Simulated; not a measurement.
## Molecular dynamics, with input and output: CH$_{7}$BO$_{2}$ (part 1 of 3)

The run: molecular dynamics of CH$_{7}$BO$_{2}$. Method and program: RKS PBE/def2-mTZVP.

It belongs to a series of runs on one base structure; here: dynamics from the highest image of the converged band. Figures and captions count atoms from 1; the log counts them from 0 in places.

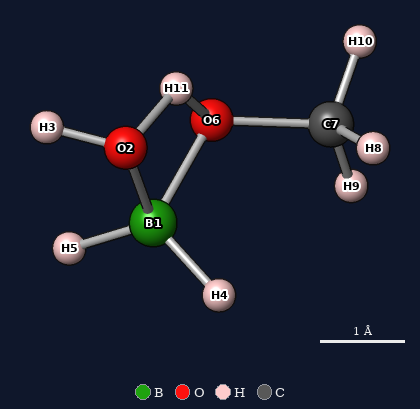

The structure as given in the input (ball-and-stick view, seen at a tilt; atoms are numbered from 1 in the order of the input).

**The input**
```yaml
crystal:
  periodic: [false, false, false]
  atoms:
    - { symbol: B, position_ang: [0.177091, 0.204696, 0.384506] }
    - { symbol: O, position_ang: [-0.760279, -0.522244, 1.442663] }
    - { symbol: H, position_ang: [-1.588283, -0.822129, 1.022003] }
    - { symbol: H, position_ang: [1.333612, -0.08105, 0.578045] }
    - { symbol: H, position_ang: [-0.267136, 0.107994, -0.734562] }
    - { symbol: O, position_ang: [-0.205247, 1.574316, 1.034525] }
    - { symbol: C, position_ang: [0.82199, 2.290374, 1.745117] }
    - { symbol: H, position_ang: [1.334717, 1.640149, 2.47222] }
    - { symbol: H, position_ang: [1.559714, 2.668445, 1.02484] }
    - { symbol: H, position_ang: [0.355106, 3.137723, 2.265117] }
    - { symbol: H, position_ang: [-0.821386, 0.685225, 1.673326] }
basis:
  gaussian: { orbitals: def2-mTZVP }
hamiltonian:
  xc: pbe
md:
  timestep: 0.5
  n_steps: 200
  ensemble: nve
  temperature: 300.0
  initial_velocities: maxwell_boltzmann
  seed: 10429
```

Run as:
```bash
dft run input.yaml --threads 2 --pin off --max-ram 3072MiB --backend cpu --events-out ev --progress --plain --runs-dir out
```

**The program's output**
```
Engine: dft, x86_64-unknown-linux-gnu
Functional definition: PBE
  parameter kappa = 0.804
  parameter beta = 0.06672455060314922
  exchange = pbe_x(kappa = kappa, mu = beta*pi^2/3)
  correlation = pbe_c(beta = beta)
970 factors; their error is unknown
mean field evaluation 1: about -5906.8236 eV, gradient 7.0e1 eV
mean field evaluation 2: about -5886.3262 eV, gradient 1.2e2 eV
mean field evaluation 4: about -5916.2459 eV, gradient 7.7e0 eV
mean field evaluation 8: about -5916.3689 eV, gradient 2.5e-1 eV
mean field evaluation 16: about -5916.3215 eV, gradient 1.4e-4 eV
mean field -5916.32152724 eV, -217.4208058994 hartree, gradient 6.3e-5 eV, S^2 0.000000; 0 other end points of the search recorded, 0 dependent functions left out
the calculation of the forces begins
reference -5916.32156937 eV, -217.4208074474 hartree; 17, 17 occupied and 90, 90 virtual orbitals, 970 factors
md step     0: t =     0.00 fs  T =   300.0 K  F+E_penalty+E_count = -5916.32152724 eV  E_kin = 0.349002 eV  conserved = -5915.97252525 eV  (28 SCF iters)
these checks for a lower state are left out or cut short: starts, cluster_reference, orbital_swaps, neighbouring_geometries, increment
970 factors; their error is unknown
mean field -5916.31226864 eV, -217.4204656520 hartree, gradient 9.2e-6 eV, S^2 0.000000; 0 other end points of the search recorded, 0 dependent functions left out
the calculation of the forces begins
reference -5916.31231090 eV, -217.4204672052 hartree; 17, 17 occupied and 90, 90 virtual orbitals, 970 factors
md step     1: t =     0.50 fs  T =   292.1 K  F+E_penalty+E_count = -5916.31226864 eV  E_kin = 0.339811 eV  conserved = -5915.97245716 eV  (32 SCF iters)
[... from here on the SCF iterations and repeated set-up lines of each step are left out, up to the last step ...]
md step     2: t =     1.00 fs  T =   270.3 K  F+E_penalty+E_count = -5916.28664142 eV  E_kin = 0.314502 eV  conserved = -5915.97213975 eV  (33 SCF iters)
md step     3: t =     1.50 fs  T =   239.2 K  F+E_penalty+E_count = -5916.24990543 eV  E_kin = 0.278270 eV  conserved = -5915.97163564 eV  (33 SCF iters)
md step     4: t =     2.00 fs  T =   205.5 K  F+E_penalty+E_count = -5916.21018724 eV  E_kin = 0.239116 eV  conserved = -5915.97107089 eV  (33 SCF iters)
md step     5: t =     2.50 fs  T =   176.9 K  F+E_penalty+E_count = -5916.17645724 eV  E_kin = 0.205844 eV  conserved = -5915.97061295 eV  (33 SCF iters)
md step     6: t =     3.00 fs  T =   159.5 K  F+E_penalty+E_count = -5916.15592446 eV  E_kin = 0.185511 eV  conserved = -5915.97041298 eV  (32 SCF iters)
md step     7: t =     3.50 fs  T =   155.8 K  F+E_penalty+E_count = -5916.15173462 eV  E_kin = 0.181200 eV  conserved = -5915.97053467 eV  (32 SCF iters)
md step     8: t =     4.00 fs  T =   164.3 K  F+E_penalty+E_count = -5916.16201749 eV  E_kin = 0.191099 eV  conserved = -5915.97091853 eV  (33 SCF iters)
md step     9: t =     4.50 fs  T =   180.0 K  F+E_penalty+E_count = -5916.18079248 eV  E_kin = 0.209380 eV  conserved = -5915.97141234 eV  (33 SCF iters)
md step    10: t =     5.00 fs  T =   196.4 K  F+E_penalty+E_count = -5916.20028845 eV  E_kin = 0.228443 eV  conserved = -5915.97184543 eV  (33 SCF iters)
md step    11: t =     5.50 fs  T =   207.6 K  F+E_penalty+E_count = -5916.21359721 eV  E_kin = 0.241505 eV  conserved = -5915.97209194 eV  (33 SCF iters)
md step    12: t =     6.00 fs  T =   210.2 K  F+E_penalty+E_count = -5916.21667782 eV  E_kin = 0.244578 eV  conserved = -5915.97209952 eV  (33 SCF iters)
md step    13: t =     6.50 fs  T =   204.0 K  F+E_penalty+E_count = -5916.20924682 eV  E_kin = 0.237362 eV  conserved = -5915.97188451 eV  (33 SCF iters)
md step    14: t =     7.00 fs  T =   191.7 K  F+E_penalty+E_count = -5916.19456797 eV  E_kin = 0.223050 eV  conserved = -5915.97151835 eV  (33 SCF iters)
md step    15: t =     7.50 fs  T =   178.1 K  F+E_penalty+E_count = -5916.17834716 eV  E_kin = 0.207238 eV  conserved = -5915.97110962 eV  (33 SCF iters)
md step    16: t =     8.00 fs  T =   168.7 K  F+E_penalty+E_count = -5916.16702376 eV  E_kin = 0.196245 eV  conserved = -5915.97077884 eV  (33 SCF iters)
md step    17: t =     8.50 fs  T =   167.9 K  F+E_penalty+E_count = -5916.16588570 eV  E_kin = 0.195267 eV  conserved = -5915.97061898 eV  (49 SCF iters)
md step    18: t =     9.00 fs  T =   177.9 K  F+E_penalty+E_count = -5916.17761235 eV  E_kin = 0.206954 eV  conserved = -5915.97065869 eV  (32 SCF iters)
md step    19: t =     9.50 fs  T =   198.5 K  F+E_penalty+E_count = -5916.20179883 eV  E_kin = 0.230946 eV  conserved = -5915.97085291 eV  (32 SCF iters)
md step    20: t =    10.00 fs  T =   227.4 K  F+E_penalty+E_count = -5916.23560113 eV  E_kin = 0.264490 eV  conserved = -5915.97111156 eV  (32 SCF iters)
md step    21: t =    10.50 fs  T =   261.1 K  F+E_penalty+E_count = -5916.27506731 eV  E_kin = 0.303715 eV  conserved = -5915.97135198 eV  (32 SCF iters)
md step    22: t =    11.00 fs  T =   296.4 K  F+E_penalty+E_count = -5916.31639575 eV  E_kin = 0.344859 eV  conserved = -5915.97153720 eV  (32 SCF iters)
md step    23: t =    11.50 fs  T =   330.8 K  F+E_penalty+E_count = -5916.35654709 eV  E_kin = 0.384868 eV  conserved = -5915.97167873 eV  (30 SCF iters)
md step    24: t =    12.00 fs  T =   362.2 K  F+E_penalty+E_count = -5916.39315120 eV  E_kin = 0.421343 eV  conserved = -5915.97180799 eV  (31 SCF iters)
md step    25: t =    12.50 fs  T =   388.7 K  F+E_penalty+E_count = -5916.42411126 eV  E_kin = 0.452171 eV  conserved = -5915.97194017 eV  (31 SCF iters)
md step    26: t =    13.00 fs  T =   408.6 K  F+E_penalty+E_count = -5916.44742580 eV  E_kin = 0.475371 eV  conserved = -5915.97205516 eV  (30 SCF iters)
md step    27: t =    13.50 fs  T =   420.7 K  F+E_penalty+E_count = -5916.46150657 eV  E_kin = 0.489402 eV  conserved = -5915.97210501 eV  (31 SCF iters)
md step    28: t =    14.00 fs  T =   424.5 K  F+E_penalty+E_count = -5916.46588133 eV  E_kin = 0.493840 eV  conserved = -5915.97204114 eV  (32 SCF iters)
md step    29: t =    14.50 fs  T =   421.2 K  F+E_penalty+E_count = -5916.46187712 eV  E_kin = 0.490030 eV  conserved = -5915.97184690 eV  (31 SCF iters)
md step    30: t =    15.00 fs  T =   413.7 K  F+E_penalty+E_count = -5916.45280319 eV  E_kin = 0.481242 eV  conserved = -5915.97156072 eV  (32 SCF iters)
md step    31: t =    15.50 fs  T =   405.8 K  F+E_penalty+E_count = -5916.44330216 eV  E_kin = 0.472026 eV  conserved = -5915.97127604 eV  (32 SCF iters)
md step    32: t =    16.00 fs  T =   401.2 K  F+E_penalty+E_count = -5916.43789575 eV  E_kin = 0.466787 eV  conserved = -5915.97110899 eV  (33 SCF iters)
md step    33: t =    16.50 fs  T =   402.4 K  F+E_penalty+E_count = -5916.43923435 eV  E_kin = 0.468094 eV  conserved = -5915.97113997 eV  (33 SCF iters)
md step    34: t =    17.00 fs  T =   408.8 K  F+E_penalty+E_count = -5916.44691770 eV  E_kin = 0.475556 eV  conserved = -5915.97136134 eV  (32 SCF iters)
md step    35: t =    17.50 fs  T =   417.7 K  F+E_penalty+E_count = -5916.45763304 eV  E_kin = 0.485961 eV  conserved = -5915.97167242 eV  (31 SCF iters)
md step    36: t =    18.00 fs  T =   425.3 K  F+E_penalty+E_count = -5916.46666723 eV  E_kin = 0.494736 eV  conserved = -5915.97193163 eV  (33 SCF iters)
md step    37: t =    18.50 fs  T =   428.1 K  F+E_penalty+E_count = -5916.47002655 eV  E_kin = 0.497995 eV  conserved = -5915.97203157 eV  (32 SCF iters)
md step    38: t =    19.00 fs  T =   424.7 K  F+E_penalty+E_count = -5916.46606451 eV  E_kin = 0.494117 eV  conserved = -5915.97194704 eV  (33 SCF iters)
md step    39: t =    19.50 fs  T =   416.2 K  F+E_penalty+E_count = -5916.45589239 eV  E_kin = 0.484158 eV  conserved = -5915.97173407 eV  (32 SCF iters)
md step    40: t =    20.00 fs  T =   404.9 K  F+E_penalty+E_count = -5916.44256489 eV  E_kin = 0.471073 eV  conserved = -5915.97149223 eV  (33 SCF iters)
md step    41: t =    20.50 fs  T =   393.9 K  F+E_penalty+E_count = -5916.42958262 eV  E_kin = 0.458263 eV  conserved = -5915.97131982 eV  (33 SCF iters)
md step    42: t =    21.00 fs  T =   385.2 K  F+E_penalty+E_count = -5916.41940163 eV  E_kin = 0.448127 eV  conserved = -5915.97127493 eV  (32 SCF iters)
md step    43: t =    21.50 fs  T =   379.3 K  F+E_penalty+E_count = -5916.41254950 eV  E_kin = 0.441198 eV  conserved = -5915.97135128 eV  (32 SCF iters)
md step    44: t =    22.00 fs  T =   375.0 K  F+E_penalty+E_count = -5916.40773148 eV  E_kin = 0.436254 eV  conserved = -5915.97147724 eV  (32 SCF iters)
md step    45: t =    22.50 fs  T =   370.8 K  F+E_penalty+E_count = -5916.40292556 eV  E_kin = 0.431374 eV  conserved = -5915.97155168 eV  (32 SCF iters)
md step    46: t =    23.00 fs  T =   365.7 K  F+E_penalty+E_count = -5916.39692084 eV  E_kin = 0.425420 eV  conserved = -5915.97150121 eV  (33 SCF iters)
md step    47: t =    23.50 fs  T =   360.3 K  F+E_penalty+E_count = -5916.39043659 eV  E_kin = 0.419115 eV  conserved = -5915.97132200 eV  (31 SCF iters)
md step    48: t =    24.00 fs  T =   356.8 K  F+E_penalty+E_count = -5916.38619251 eV  E_kin = 0.415113 eV  conserved = -5915.97107942 eV  (48 SCF iters)
md step    49: t =    24.50 fs  T =   358.5 K  F+E_penalty+E_count = -5916.38791788 eV  E_kin = 0.417045 eV  conserved = -5915.97087313 eV  (31 SCF iters)
md step    50: t =    25.00 fs  T =   367.9 K  F+E_penalty+E_count = -5916.39881222 eV  E_kin = 0.428018 eV  conserved = -5915.97079413 eV  (31 SCF iters)
md step    51: t =    25.50 fs  T =   386.2 K  F+E_penalty+E_count = -5916.42012018 eV  E_kin = 0.449226 eV  conserved = -5915.97089378 eV  (31 SCF iters)
md step    52: t =    26.00 fs  T =   411.9 K  F+E_penalty+E_count = -5916.45031852 eV  E_kin = 0.479148 eV  conserved = -5915.97117101 eV  (31 SCF iters)
md step    53: t =    26.50 fs  T =   441.5 K  F+E_penalty+E_count = -5916.48513299 eV  E_kin = 0.513559 eV  conserved = -5915.97157388 eV  (30 SCF iters)
md step    54: t =    27.00 fs  T =   469.7 K  F+E_penalty+E_count = -5916.51837767 eV  E_kin = 0.546371 eV  conserved = -5915.97200712 eV  (31 SCF iters)
md step    55: t =    27.50 fs  T =   490.9 K  F+E_penalty+E_count = -5916.54348266 eV  E_kin = 0.571137 eV  conserved = -5915.97234610 eV  (31 SCF iters)
md step    56: t =    28.00 fs  T =   501.1 K  F+E_penalty+E_count = -5916.55545789 eV  E_kin = 0.582993 eV  conserved = -5915.97246455 eV  (32 SCF iters)
md step    57: t =    28.50 fs  T =   499.0 K  F+E_penalty+E_count = -5916.55282370 eV  E_kin = 0.580540 eV  conserved = -5915.97228350 eV  (32 SCF iters)
md step    58: t =    29.00 fs  T =   487.3 K  F+E_penalty+E_count = -5916.53874880 eV  E_kin = 0.566922 eV  conserved = -5915.97182691 eV  (32 SCF iters)
md step    59: t =    29.50 fs  T =   472.2 K  F+E_penalty+E_count = -5916.52056792 eV  E_kin = 0.549318 eV  conserved = -5915.97124962 eV  (32 SCF iters)
md step    60: t =    30.00 fs  T =   461.2 K  F+E_penalty+E_count = -5916.50734412 eV  E_kin = 0.536555 eV  conserved = -5915.97078894 eV  (32 SCF iters)
md step    61: t =    30.50 fs  T =   460.4 K  F+E_penalty+E_count = -5916.50624630 eV  E_kin = 0.535599 eV  conserved = -5915.97064682 eV  (33 SCF iters)
md step    62: t =    31.00 fs  T =   471.6 K  F+E_penalty+E_count = -5916.51950241 eV  E_kin = 0.548627 eV  conserved = -5915.97087530 eV  (32 SCF iters)
md step    63: t =    31.50 fs  T =   491.9 K  F+E_penalty+E_count = -5916.54360622 eV  E_kin = 0.572254 eV  conserved = -5915.97135229 eV  (33 SCF iters)
md step    64: t =    32.00 fs  T =   515.1 K  F+E_penalty+E_count = -5916.57113185 eV  E_kin = 0.599268 eV  conserved = -5915.97186407 eV  (31 SCF iters)
md step    65: t =    32.50 fs  T =   534.4 K  F+E_penalty+E_count = -5916.59396369 eV  E_kin = 0.621740 eV  conserved = -5915.97222371 eV  (33 SCF iters)
md step    66: t =    33.00 fs  T =   544.8 K  F+E_penalty+E_count = -5916.60618829 eV  E_kin = 0.633843 eV  conserved = -5915.97234526 eV  (33 SCF iters)
md step    67: t =    33.50 fs  T =   544.3 K  F+E_penalty+E_count = -5916.60550699 eV  E_kin = 0.633261 eV  conserved = -5915.97224559 eV  (33 SCF iters)
md step    68: t =    34.00 fs  T =   533.9 K  F+E_penalty+E_count = -5916.59308079 eV  E_kin = 0.621080 eV  conserved = -5915.97200114 eV  (31 SCF iters)
md step    69: t =    34.50 fs  T =   516.4 K  F+E_penalty+E_count = -5916.57242047 eV  E_kin = 0.600721 eV  conserved = -5915.97169970 eV  (32 SCF iters)
md step    70: t =    35.00 fs  T =   495.7 K  F+E_penalty+E_count = -5916.54804421 eV  E_kin = 0.576632 eV  conserved = -5915.97141171 eV  (32 SCF iters)
md step    71: t =    35.50 fs  T =   475.5 K  F+E_penalty+E_count = -5916.52436261 eV  E_kin = 0.553181 eV  conserved = -5915.97118148 eV  (32 SCF iters)
md step    72: t =    36.00 fs  T =   459.0 K  F+E_penalty+E_count = -5916.50495496 eV  E_kin = 0.533926 eV  conserved = -5915.97102907 eV  (33 SCF iters)
md step    73: t =    36.50 fs  T =   448.1 K  F+E_penalty+E_count = -5916.49223226 eV  E_kin = 0.521279 eV  conserved = -5915.97095337 eV  (32 SCF iters)
md step    74: t =    37.00 fs  T =   444.0 K  F+E_penalty+E_count = -5916.48742997 eV  E_kin = 0.516491 eV  conserved = -5915.97093940 eV  (31 SCF iters)
md step    75: t =    37.50 fs  T =   446.9 K  F+E_penalty+E_count = -5916.49081787 eV  E_kin = 0.519847 eV  conserved = -5915.97097060 eV  (32 SCF iters)
md step    76: t =    38.00 fs  T =   456.4 K  F+E_penalty+E_count = -5916.50193421 eV  E_kin = 0.530890 eV  conserved = -5915.97104393 eV  (32 SCF iters)
md step    77: t =    38.50 fs  T =   471.4 K  F+E_penalty+E_count = -5916.51961640 eV  E_kin = 0.548440 eV  conserved = -5915.97117677 eV  (32 SCF iters)
md step    78: t =    39.00 fs  T =   490.3 K  F+E_penalty+E_count = -5916.54175062 eV  E_kin = 0.570361 eV  conserved = -5915.97138972 eV  (31 SCF iters)
md step    79: t =    39.50 fs  T =   510.0 K  F+E_penalty+E_count = -5916.56500959 eV  E_kin = 0.593340 eV  conserved = -5915.97166983 eV  (50 SCF iters)
md step    80: t =    40.00 fs  T =   527.1 K  F+E_penalty+E_count = -5916.58510624 eV  E_kin = 0.613158 eV  conserved = -5915.97194801 eV  (32 SCF iters)
md step    81: t =    40.50 fs  T =   537.9 K  F+E_penalty+E_count = -5916.59786924 eV  E_kin = 0.625747 eV  conserved = -5915.97212203 eV  (32 SCF iters)
md step    82: t =    41.00 fs  T =   540.4 K  F+E_penalty+E_count = -5916.60078047 eV  E_kin = 0.628664 eV  conserved = -5915.97211631 eV  (32 SCF iters)
md step    83: t =    41.50 fs  T =   534.8 K  F+E_penalty+E_count = -5916.59409175 eV  E_kin = 0.622161 eV  conserved = -5915.97193114 eV  (31 SCF iters)
md step    84: t =    42.00 fs  T =   523.6 K  F+E_penalty+E_count = -5916.58080367 eV  E_kin = 0.609162 eV  conserved = -5915.97164148 eV  (32 SCF iters)
md step    85: t =    42.50 fs  T =   510.7 K  F+E_penalty+E_count = -5916.56551263 eV  E_kin = 0.594159 eV  conserved = -5915.97135398 eV  (33 SCF iters)
md step    86: t =    43.00 fs  T =   499.9 K  F+E_penalty+E_count = -5916.55275560 eV  E_kin = 0.581595 eV  conserved = -5915.97116018 eV  (33 SCF iters)
md step    87: t =    43.50 fs  T =   493.8 K  F+E_penalty+E_count = -5916.54557028 eV  E_kin = 0.574459 eV  conserved = -5915.97111158 eV  (33 SCF iters)
md step    88: t =    44.00 fs  T =   492.9 K  F+E_penalty+E_count = -5916.54468149 eV  E_kin = 0.573467 eV  conserved = -5915.97121428 eV  (33 SCF iters)
md step    89: t =    44.50 fs  T =   496.0 K  F+E_penalty+E_count = -5916.54842161 eV  E_kin = 0.576992 eV  conserved = -5915.97142968 eV  (32 SCF iters)
```

The PBE/def2-mTZVP dynamics run behind this (11 atoms in its input) took 5.3 min of wall time on 2 threads of AMD EPYC 7R43 (Zen 3), with a peak memory of 0.2 GiB. The host was shared with other jobs. The program was a development build.
